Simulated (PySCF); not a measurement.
BHF₂: geometry relaxation

BHF₂, computed with RKS PBE0-D4/def2-TZVP, density fitting (PySCF 2.14.0).

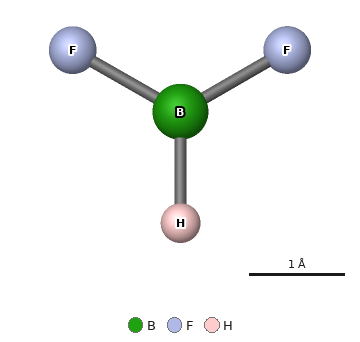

The starting structure (ball-and-stick view, seen at a tilt). Bond lengths as drawn: B–F 1.32 Å and B–H 1.19 Å.

Summary

| quantity | value |
| --- | --- |
| outcome | converged |
| total energy | −6125.8685 eV |
| largest force (length of the vector) at the end | 0.008 eV/Å |
| hardware | 4 threads of Intel Xeon, 31 GiB of memory available, shared host |
| wall time | 11 s (CPU time 35 s) |
| peak memory | 0.93 GiB |

Input
```python
import json, numpy as np
from pyscf import gto, scf, dft, mp, cc
EV, BOHR = 27.211386245988, 0.529177210903
mol = gto.M(atom="""
B -1.304428 -0.235420 0.012919
F -1.566499 -0.873810 -1.109582
F -1.496306 1.071438 0.036716
H -1.057449 -0.832436 1.013897
""", basis="def2-tzvp", charge=0, spin=0, max_memory=7225, verbose=0)
def mean_field(mol, dm=None):
    mf = dft.RKS(mol, xc="pbe0").density_fit()
    mf.conv_tol = 1e-9; mf.grids.level = 4
    mf.kernel(dm0=dm)
    if not mf.converged: mf = mf.newton().run(mf.mo_coeff, mf.mo_occ)
    assert mf.converged
    return mf
def d4(mol):
    from pyscf.dispersion.dftd4 import DFTD4Dispersion
    real = gto.M(atom=[(mol.atom_pure_symbol(i), mol.atom_coord(i)) for i in range(4)], unit='B', charge=mol.charge, spin=None, basis='def2-svp', verbose=0)
    r = DFTD4Dispersion(real, xc="pbe0", atm=True).get_dispersion(grad=True); return r["energy"], r["gradient"]
def energy_and_gradient(mol, dm=None):
    mf = mean_field(mol, dm); e, g = d4(mol)
    return mf, (mf.e_tot + e) * EV, (mf.nuc_grad_method().kernel()[:4] + g) * EV / BOHR
out = {}
# rational-function steps on a BFGS-updated Hessian; the first Hessian (eV/A^2) comes from GFN2-xTB
H = np.load("h0.npy"); x = mol.atom_coords(unit="A").ravel(); dm = old = None; trust = 0.2; steps = []
for it in range(90):
    mol.set_geom_(x.reshape(-1, 3), unit="A"); mf, e, g = energy_and_gradient(mol, dm); g = g.ravel(); dm = mf.make_rdm1()
    print(f"relax step {it + 1}: E = {e:.6f} eV, largest force component {abs(g).max():.4f} eV/A", flush=True); steps.append([e, x.reshape(-1, 3).tolist(), (-g).reshape(-1, 3).tolist()])
    if abs(g).max() < 0.008: out['converged'] = True; break
    if old is not None:
        s, z = x - old[0], g - old[1]
        if s @ z > 1e-8: H = H + np.outer(z, z) / (s @ z) - np.outer(H @ s, H @ s) / (s @ H @ s)
        trust = max(0.03, trust / 2) if e > old[2] + 1e-4 else min(0.35, trust * 1.3)
    w, V = np.linalg.eigh(H); w = np.maximum(abs(w), 0.08); f = V.T @ g; M = np.diag(np.append(w, 0.0)); M[-1, :-1] = M[:-1, -1] = f
    dx = V @ (-f / (w - np.linalg.eigvalsh(M)[0])); big = np.linalg.norm(dx.reshape(-1, 3), axis=1).max(); dx *= min(1, trust / big)
    old = (x, g, e); x = x + dx
out.update(energy=e, forces=steps[-1][2], positions=steps[-1][1], steps=steps)
out['s2'] = mf.spin_square()[0]; out['nelec'] = mol.nelec
print(f"Total energy {out['energy']:.6f} eV, <S^2> {out['s2']:.4f}")
json.dump(out, open("out.json", "w"), default=float)
```

Launched with:
```bash
OMP_NUM_THREADS=4 python run.py
```

Log
```
relax step 1: E = -6125.845111 eV, largest force component 0.8243 eV/A
relax step 2: E = -6125.863918 eV, largest force component 0.3448 eV/A
relax step 3: E = -6125.868454 eV, largest force component 0.0277 eV/A
relax step 4: E = -6125.868476 eV, largest force component 0.0104 eV/A
relax step 5: E = -6125.868478 eV, largest force component 0.0062 eV/A
```

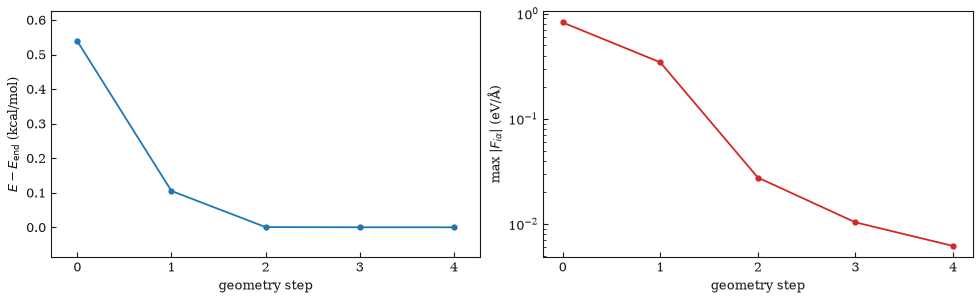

Progress of the relaxation, step by step (the first geometry is step 0 here and step 1 in the log).

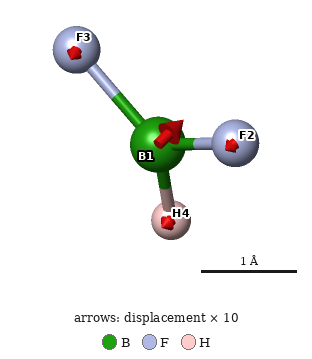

The starting structure with the displacements as red arrows, magnified 10 times (ball-and-stick view, seen at a tilt). The two geometries are laid on each other by the best rigid fit. The largest move after the best rigid fit is that of B1, 0.043 Å. Largest moves by element: B 0.043 Å, H 0.015 Å, F 0.014 Å. Among the contacts that change: B1–F2 1.318 → 1.313 Å. After 4 geometry steps the energy has fallen by 0.54 kcal/mol. The largest force component goes from 0.82 to 0.0062 eV/Å. (Atoms are counted from 1 in the order of the input.)

```
Total energy -6125.868478 eV, <S^2> 0.0000
```

Trajectory as extended XYZ (Å, eV, eV/Å), 5 frames, from step=1 to step=5
```
4
Properties=species:S:1:pos:R:3:forces:R:3 step=1 energy=-6125.84511
B    -1.3044   -0.2354    0.0129   -0.8243   0.1638  -0.0008
F    -1.5665   -0.8738   -1.1096    0.2759   0.1250   0.1288
F    -1.4963    1.0714    0.0367    0.2817  -0.3132  -0.0625
H    -1.0574   -0.8324    1.0139    0.2655   0.0238  -0.0664
4
Properties=species:S:1:pos:R:3:forces:R:3 step=2 energy=-6125.86392
B    -1.3666   -0.2398    0.0244    0.3448  -0.0036  -0.0652
F    -1.5527   -0.8712   -1.1130   -0.0998   0.0063   0.0606
F    -1.4778    1.0689    0.0292   -0.1051  -0.0237   0.0281
H    -1.0355   -0.8315    1.0072   -0.1389   0.0207  -0.0238
4
Properties=species:S:1:pos:R:3:forces:R:3 step=3 energy=-6125.86845
B    -1.3466   -0.2395    0.0196   -0.0005  -0.0014  -0.0039
F    -1.5523   -0.8734   -1.1115   -0.0025  -0.0157  -0.0198
F    -1.4762    1.0668    0.0273   -0.0020   0.0277   0.0041
H    -1.0513   -0.8317    1.0089    0.0054  -0.0111   0.0187
4
Properties=species:S:1:pos:R:3:forces:R:3 step=4 energy=-6125.86848
B    -1.3451   -0.2409    0.0167   -0.0031  -0.0031  -0.0097
F    -1.5460   -0.8764   -1.1152    0.0029   0.0073   0.0104
F    -1.4759    1.0659    0.0236    0.0005  -0.0051  -0.0012
H    -1.0528   -0.8328    1.0082    0.0003   0.0004  -0.0002
4
Properties=species:S:1:pos:R:3:forces:R:3 step=5 energy=-6125.86848
B    -1.3432   -0.2422    0.0146   -0.0005  -0.0061  -0.0039
F    -1.5411   -0.8783   -1.1174    0.0020   0.0039   0.0062
F    -1.4767    1.0642    0.0209   -0.0001   0.0001  -0.0005
H    -1.0513   -0.8334    1.0068   -0.0007   0.0016  -0.0025
```
